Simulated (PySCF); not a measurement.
**Spin–spin coupling calculation of C₄H₉ClO**

C₄H₉ClO (2-chloro-1-methoxypropane), computed with OPBE/cc-pVDZ indirect spin-spin coupling, non-relativistic, gas phase (PySCF 2.14.0).

The geometry comes from this level: GFN2-xTB. Figures and captions count atoms from 1; the log counts them from 0 in places.

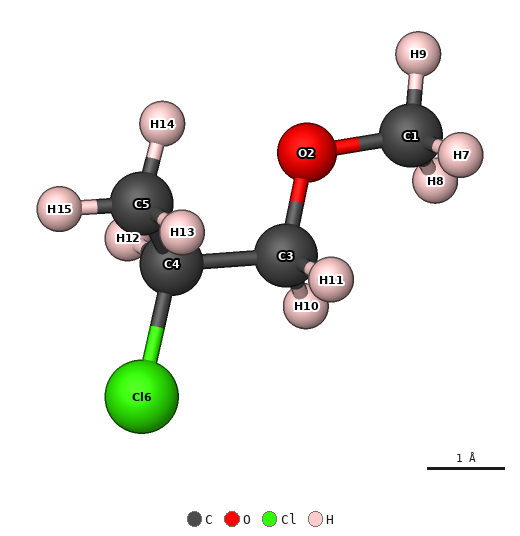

*The structure (ball-and-stick view, seen at a tilt; atoms are numbered from 1 in the order of the input).*

Bond lengths as drawn: C–C 1.52 Å, C–Cl 1.79 Å, C–H 1.09 to 1.10 Å and C–O 1.40 to 1.41 Å.

## Input file
```
{"job": {"kind": "j", "xc": "OPBE", "basis": "cc-pVDZ"}, "charge": 0, "multiplicity": 1}
C     -2.052052     0.880241    -0.773088
O     -1.127940     0.214631     0.049607
C      0.000673    -0.247896    -0.653986
C      0.920880    -0.945435     0.342038
C      1.478206     0.010704     1.377662
Cl     2.258940    -1.696408    -0.575935
H     -1.600474     1.758245    -1.251071
H     -2.441475     0.216729    -1.554963
H     -2.866995     1.198392    -0.126475
H     -0.302452    -0.952237    -1.444385
H      0.530397     0.592557    -1.129367
H      0.379139    -1.762704     0.823464
H      2.069959     0.788174     0.900085
H      0.644907     0.470930     1.902740
H      2.103873    -0.517934     2.091761
```

The first line tells a small driver script what to run in PySCF; the rest is the geometry in Å.

Hardware: 1 CPU thread, shared host.

Launched with:
```bash
OMP_NUM_THREADS=1 python <driver script> task.json out
```

## The program's output
```
coarse grid: 12640 points
cycle   1  E = -693.0613812775  dE =  4.211e-01  |g| = 5.982e-01  |ddm| = 6.891e+00
cycle   2  E = -692.9099877842  dE =  1.514e-01  |g| = 1.045e+00  |ddm| = 2.617e+00
cycle   3  E = -693.1396289211  dE = -2.296e-01  |g| = 1.507e-01  |ddm| = 1.601e+00
cycle   4  E = -693.1445324358  dE = -4.904e-03  |g| = 3.891e-02  |ddm| = 2.949e-01
cycle   5  E = -693.1448461400  dE = -3.137e-04  |g| = 1.251e-02  |ddm| = 7.223e-02
cycle   6  E = -693.1448815936  dE = -3.545e-05  |g| = 3.602e-03  |ddm| = 2.515e-02
cycle   7  E = -693.1448845507  dE = -2.957e-06  |g| = 1.185e-03  |ddm| = 6.459e-03
final grid: 116136 points
cycle   8  E = -693.1501061923  dE = -2.175e-05  |g| = 2.667e-02  |ddm| = 1.330e-01
cycle   9  E = -693.1498180888  dE =  2.881e-04  |g| = 4.689e-02  |ddm| = 1.009e-01
cycle  10  E = -693.1502520002  dE = -4.339e-04  |g| = 4.842e-03  |ddm| = 6.046e-02
cycle  11  E = -693.1502576650  dE = -5.665e-06  |g| = 5.858e-04  |ddm| = 9.455e-03
cycle  12  E = -693.1502577431  dE = -7.806e-08  |g| = 1.690e-04  |ddm| = 1.327e-03
cycle  13  E = -693.1502577510  dE = -7.955e-09  |g| = 5.950e-05  |ddm| = 3.893e-04
cycle  14  E = -693.1502577519  dE = -8.376e-10  |g| = 1.570e-05  |ddm| = 1.040e-04
```

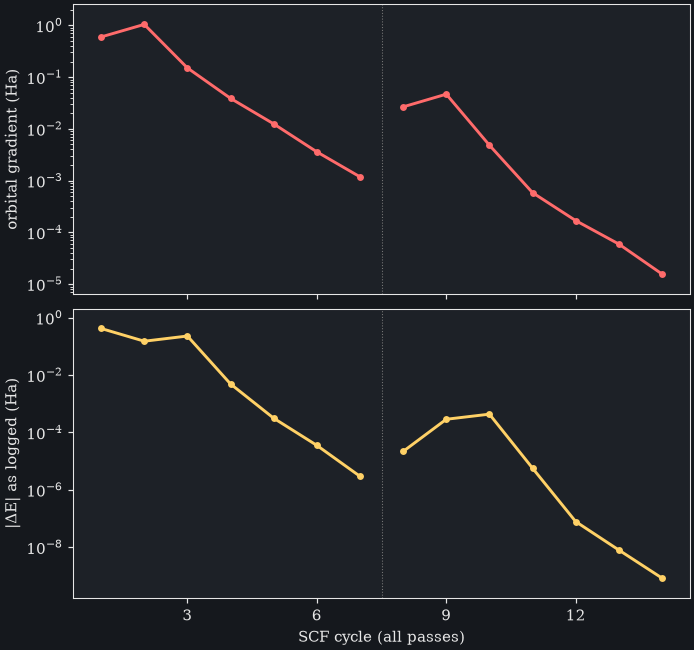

*Convergence of the self-consistent field: orbital gradient and size of the energy change against the SCF cycle. The dotted line marks the change from a coarse to the final integration grid.*

The first 7 cycles use a coarse grid, the final grid takes over at cycle 8, and the field converges after 14 cycles in all.

```
converged SCF energy = -693.1502577519

Indirect spin-spin couplings (Hz)
  i      j    bonds     total        FC       PSO       DSO        SD
  0 C    1 O    1     16.018    16.468    -0.331    -0.119         -
  0 C    2 C    2     -1.985    -1.730    -0.232    -0.023         -
  0 C    3 C    3      6.011     6.019     0.065    -0.072         -
  0 C    4 C    4     -0.157    -0.147     0.044    -0.054         -
  0 C    6 H    1    129.737   128.905     0.037     0.796         -
  0 C    7 H    1    130.215   129.390     0.033     0.793         -
  0 C    8 H    1    127.711   126.937     0.014     0.760         -
  0 C    9 H    3      1.654     1.646     0.012    -0.004         -
  0 C   10 H    3      1.626     1.619     0.005     0.001         -
  0 C   11 H    4     -0.384    -0.321     0.215    -0.279         -
  1 O    2 C    1     17.630    17.813    -0.033    -0.149         -
  1 O    3 C    2    -12.198   -12.300     0.142    -0.039         -
  1 O    4 C    3     -0.715    -0.740     0.045    -0.020         -
  1 O    6 H    2     -2.118    -1.556    -0.695     0.134         -
  1 O    7 H    2     -2.151    -1.586    -0.700     0.135         -
  1 O    8 H    2    -11.553   -10.936    -0.689     0.072         -
  1 O    9 H    2     -2.358    -1.891    -0.543     0.076         -
  1 O   10 H    2     -2.441    -1.967    -0.545     0.071         -
  1 O   11 H    3     -0.515    -0.341    -0.068    -0.106         -
  1 O   13 H    4     -0.203    -0.142     0.179    -0.240         -
  2 C    3 C    1     50.474    50.928    -0.762     0.308         -
  2 C    4 C    2     -1.376    -1.306    -0.107     0.037         -
  2 C    6 H    3      1.732     1.713    -0.014     0.034         -
  2 C    7 H    3      1.464     1.450    -0.009     0.023         -
  2 C    8 H    3      8.643     8.848     0.367    -0.573         -
  2 C    9 H    1    138.306   137.369    -0.244     1.181         -
  2 C   10 H    1    137.794   136.872    -0.277     1.200         -
  2 C   11 H    2     -1.982    -2.009    -0.049     0.077         -
  2 C   12 H    3      2.508     2.459    -0.077     0.127         -
  2 C   13 H    3      0.773     0.752    -0.076     0.097         -
  2 C   14 H    3      5.961     6.097     0.241    -0.378         -
  3 C    4 C    1     43.288    44.030    -0.997     0.255         -
  3 C    6 H    4     -0.412    -0.395     0.185    -0.202         -
  3 C    7 H    4     -0.428    -0.409     0.176    -0.195         -
  3 C    8 H    4      0.289     0.320     0.237    -0.268         -
  3 C    9 H    2     -2.067    -2.104    -0.057     0.093         -
  3 C   10 H    2     -2.382    -2.424    -0.063     0.104         -
  3 C   11 H    1    147.788   146.937    -0.400     1.252         -
  3 C   12 H    2     -4.277    -4.237    -0.065     0.025         -
  3 C   13 H    2      1.700     1.488     0.155     0.057         -
  3 C   14 H    2     -3.371    -3.330    -0.040    -0.001         -
  4 C    9 H    3      4.799     4.945     0.275    -0.421         -
  4 C   10 H    3      2.992     2.884    -0.002     0.111         -
  4 C   11 H    2     -0.280    -0.249     0.045    -0.076         -
  4 C   12 H    1    126.071   124.577     0.679     0.815         -
  4 C   13 H    1    123.705   122.214     0.692     0.799         -
  4 C   14 H    1    125.945   124.440     0.732     0.773         -
  6 H    7 H    2     -7.519    -7.009     1.876    -2.385         -
  6 H    8 H    2    -10.143    -9.542     1.973    -2.574         -
  6 H    9 H    4      0.685     0.777     0.498    -0.590         -
  6 H   10 H    4      0.862     0.308    -1.089     1.643         -
  6 H   11 H    5     -0.346    -0.000     0.954    -1.300         -
  6 H   14 H    6     -0.274     0.002     0.698    -0.974         -
  7 H    8 H    2    -10.032    -9.426     1.984    -2.590         -
  7 H    9 H    4      0.888     0.339    -1.037     1.585         -
  7 H   10 H    4      0.686     0.791     0.502    -0.608         -
  7 H   12 H    6     -0.261    -0.008     0.694    -0.947         -
  7 H   13 H    6     -0.307    -0.023     0.723    -1.007         -
  7 H   14 H    6     -0.284     0.046     0.809    -1.139         -
  8 H    9 H    4     -1.096    -0.562     1.251    -1.785         -
  8 H   10 H    4     -1.076    -0.543     1.224    -1.756         -
  8 H   11 H    5     -0.240    -0.042     0.614    -0.813         -
  8 H   12 H    6     -0.196     0.002     0.535    -0.734         -
  8 H   14 H    6     -0.219     0.039     0.656    -0.914         -
  9 H   10 H    2     -7.979    -7.892     1.332    -1.420         -
  9 H   11 H    3      2.120     1.842     0.206     0.071         -
  9 H   12 H    4     -0.747    -0.342     1.011    -1.416         -
  9 H   13 H    4     -0.803    -0.311     1.173    -1.665         -
  9 H   14 H    4      0.589     1.139     1.230    -1.780         -
 10 H   11 H    3      6.509     7.319     1.731    -2.541         -
 10 H   12 H    4      0.344    -0.334    -1.040     1.719         -
 10 H   14 H    4     -0.809    -0.426     1.071    -1.454         -
 11 H   12 H    3      7.672     8.486     1.819    -2.633         -
 11 H   13 H    3      1.063     0.879     0.318    -0.134         -
 11 H   14 H    3      2.380     2.154     0.267    -0.041         -
 12 H   13 H    2    -12.384   -12.093     1.970    -2.261         -
 12 H   14 H    2    -11.614   -11.367     2.068    -2.316         -
 13 H   14 H    2    -12.333   -11.996     2.076    -2.414         -
```

## Summary

- outcome: converged
- total energy: −693.150258 hartree
- HOMO: −5.86 eV
- LUMO: 0.11 eV
- dipole moment: 1.89 D
- wall time: 20 s
- peak memory: 0.49 GiB

Settings chosen away from the usual ones: OPBE/cc-pVDZ.

Hardware: one thread of Arm Neoverse V1. The machine was shared with other jobs.
